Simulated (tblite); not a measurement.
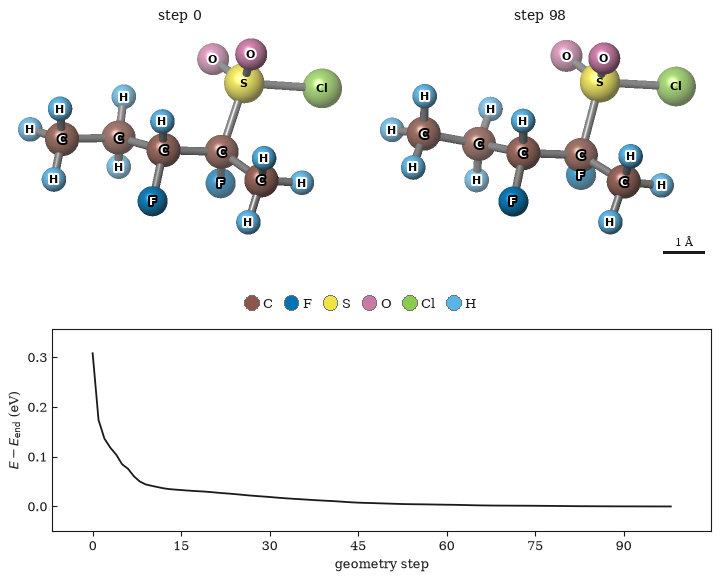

First and last geometry of a relaxation of C5H9ClF2O2S, with the history of the run. A ball-and-stick model, seen at a tilt.

Computed with tblite 0.8.0, GFN2-xTB geometry optimisation, gas phase. 

> What do the curves and the structures tell?

It converged. After 98 geometry steps the energy has fallen by 0.308 eV. The atom that moves furthest after the best rigid fit is an H atom (0.43 Å). By element the largest moves are H 0.43 Å, O 0.32 Å, F 0.23 Å, Cl 0.22 Å, S 0.18 Å, C 0.16 Å. Some distances before and after: C–S 1.801 → 1.853 Å, Cl–S 2.065 → 2.018 Å, C–C 1.539 → 1.503 Å, O–S 1.449 → 1.424 Å. Among the angles between lasting bonds that change: F–C–S 112.0° → 103.9°, C–C–F 106.1° → 112.0°, C–C–C 110.4° → 115.8°. The run took 0.86 s on 1 thread of Arm Neoverse V2, with other jobs on the host.
